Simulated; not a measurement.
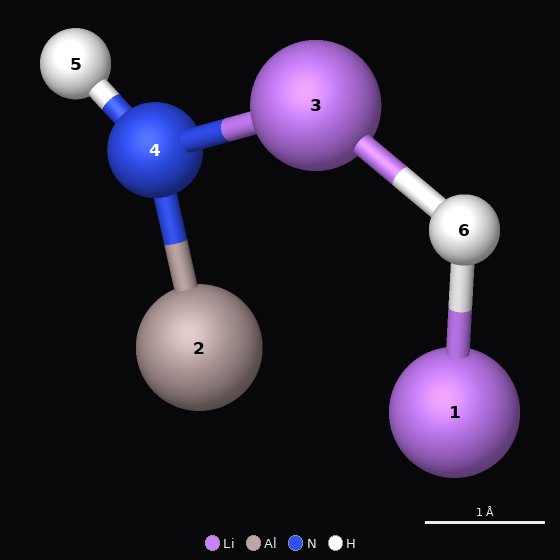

Atoms carry their numbers in the input. The geometry was computed by an optimisation with PBE-D4/def2-SVP. No frequency run is at hand to confirm it as a minimum.

> How are the neighbours of atom 3 arranged?

Li3 has 2 neighbours (N4 at 1.89, H6 at 1.75 Å); the arrangement is bent.

> What is the geometry at N4?

N4 has 3 neighbours (Al2 at 1.74, Li3 at 1.89, H5 at 1.03 Å); the arrangement is trigonal planar.

> What is the dihedral angle N4–Li3–H6–Li1?

0° in size, that is syn (eclipsed).

Cost: the run behind this (6 atoms in its input) took 42 s of wall time on 2 threads of Arm Neoverse V1. The host was shared, so the time is rough. The program was a development build.
